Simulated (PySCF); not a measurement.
## Electronic structure of C5H11AlN2 (AlMe2(nacnacH)) in real space

Input file:

```
{"job": {"kind": "nmr", "xc": "PBE0", "basis": {"default": "pcSseg-1", "Al": "pcSseg-2"}}, "charge": 0, "multiplicity": 1}
Al     0.638776    -0.010110     0.456462
C      0.488690    -0.051274     2.423052
H     -0.554684     0.041243     2.770397
H      1.063967     0.760980     2.901761
H      0.884953    -0.993452     2.842166
C      2.452675    -0.006377    -0.318691
H      2.443730    -0.102987    -1.417851
H      3.077466    -0.827176     0.075569
H      2.994262     0.927587    -0.083524
N     -0.444587     1.405090    -0.308751
C     -1.518351     1.257539    -1.059356
C     -2.075376     0.038477    -1.455179
C     -1.538646    -1.200492    -1.092647
N     -0.467149    -1.386570    -0.348479
H     -0.208375     2.378927    -0.141604
H     -2.023956     2.168727    -1.409380
H     -2.968509     0.054462    -2.078236
H     -2.060404    -2.093031    -1.466010
H     -0.247241    -2.368134    -0.205109
```

Run with:

```sh
OMP_NUM_THREADS=1 python probes_run.py task.json out
```

Geometry: PBE0-D3(BJ)/def2-SVP.

All numbers below come from PySCF 2.14.0, PBE0/pcSseg-1 Al:pcSseg-2, SCF density, gas phase, non-relativistic.

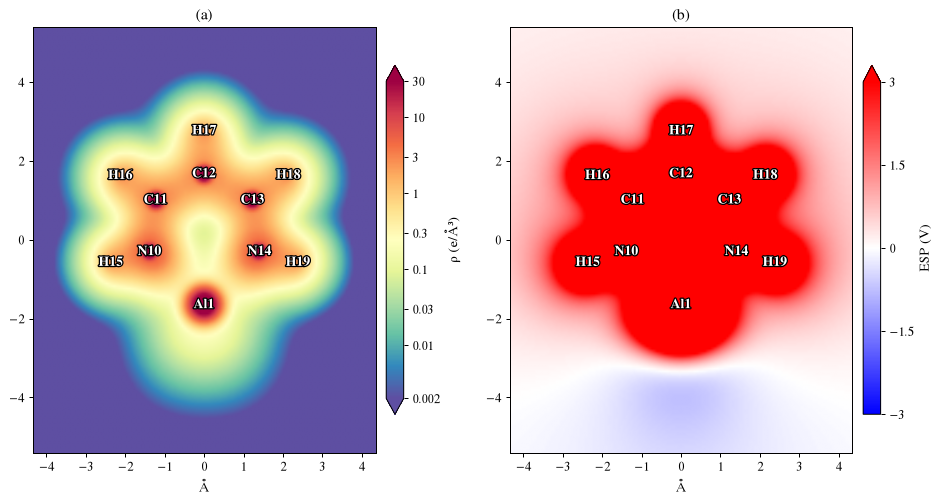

Figure 1. (a) total electron density; (b) molecular electrostatic potential on the plane of atoms Al1, N14 and H19.

> Interpret the plot.

The section cuts through Al, N, C and H sites.
C–N (1.32 Å): ρ at the midpoint is about 2.5 e/Å³.
C–C (1.40 Å): ρ is about 2.1 e/Å³ halfway.
Al–N (1.94 Å): the density is about 0.64 e/Å³ at the midpoint.
N–H (1.02 Å): the density is about 2.8 e/Å³ at the midpoint.
C–H (1.09 Å): the density is about 2 e/Å³ at the midpoint.
In this plane, outside the dense part of the molecule, the potential is most negative (−0.7 V) near C6, which lies off the plane.

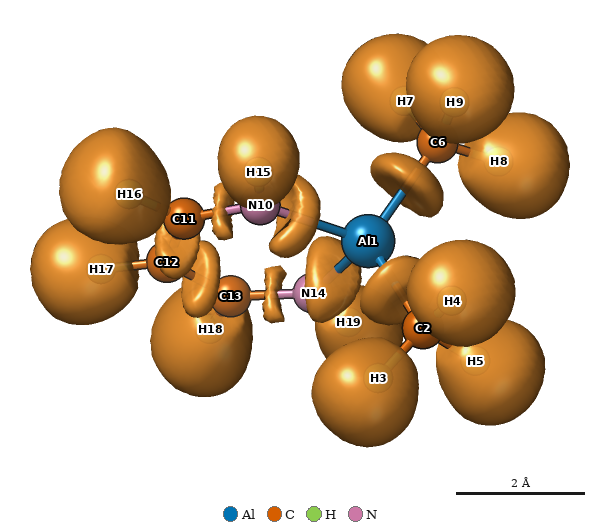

Figure 2. Isosurface of the electron localisation function at 0.85 (orange), seen at a tilt. Core shells and regions of very low density are left out.

> What do the ELF domains correspond to?

At this value the surface marks out two regions between bonded Al–C atoms (shared pairs), two regions between bonded C–C atoms (shared pairs), two regions between bonded C–N atoms (shared pairs), eleven regions around hydrogen nuclei and two lobes of the valence shell of N pointing towards Al. Profiles from the grid: C–N (1.32 Å): the ELF peaks at about 0.90 between the atoms; a covalent bond. C–C (1.40 Å): the ELF peaks at about 0.95 between the atoms; localised, covalent bonding.

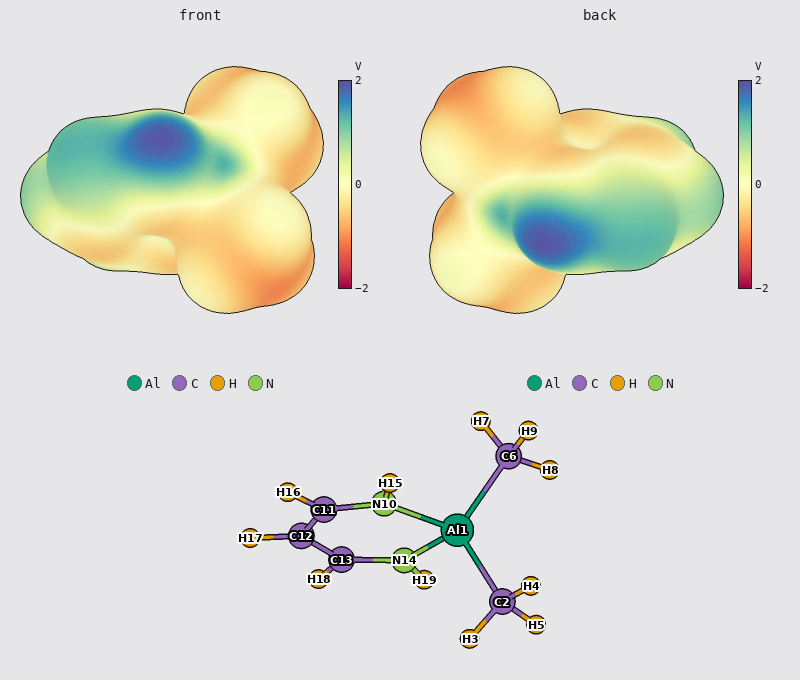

Figure 3. The electrostatic potential painted on the density surface at 0.002 e/bohr³, seen from the front and from behind; the colour scale runs from red (negative) to blue (positive). The bare structure is drawn below in the same view.

> Describe the electrostatic potential map.

The most negative region (about −1.0 V) lies over C2 and C6, the most positive (about +1.9 V) over H15 and H19.

> How polar is the molecule by this calculation?

Its dipole moment is 3.11 D.

Timing: a run of the PBE0/pcSseg-1 Al:pcSseg-2 NMR shielding calculation behind this (19 atoms in its input) took 57 s of wall time on one thread of AMD EPYC 7R43, with a peak memory of 1.1 GiB. The host was shared, so the time is rough.
